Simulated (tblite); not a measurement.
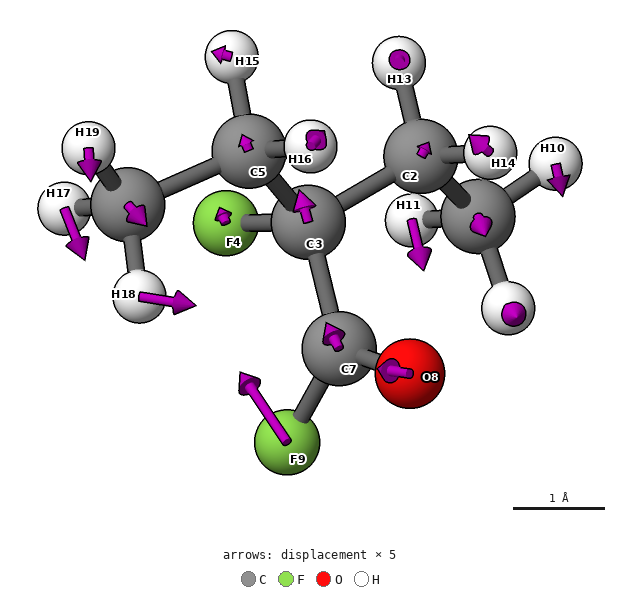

A relaxation of C6H10F2O. The starting structure is drawn; purple arrows show the displacements, magnified 5 times. The two geometries are superimposed by the best rigid fit.

Style: ball-and-stick. Shown from a free direction.

Level of theory: GFN2-xTB geometry optimisation, gas phase in tblite 0.8.0. 

### Atoms of which element are displaced furthest, and by how much?

Fluorine: up to 0.23 Å, against 0.13 Å for hydrogen.

### What did the optimiser do to the structure, and how much energy did it gain?

The energy falls by 0.184 eV in 56 geometry steps. The atom that moves furthest after the best rigid fit is an F atom (0.23 Å). By element the largest moves are F 0.23 Å, H 0.13 Å, O 0.11 Å, C 0.08 Å. Some distances before and after: C–O 1.232 → 1.182 Å, C–H 1.105 → 1.090 Å, C–C 1.526 → 1.537 Å, C–C 1.547 → 1.537 Å. Among the angles between lasting bonds that change: C–C–F 118.2° → 112.9°, O–C–F 116.6° → 120.0°, C–C–H 110.7° → 108.0°.

Cost: the GFN2-xTB geometry optimisation behind this (19 atoms in its input) took 0.28 s of wall time on one thread of Arm Neoverse V2, with a peak memory of 0.18 GiB. The host was shared with other jobs, which can slow a run.
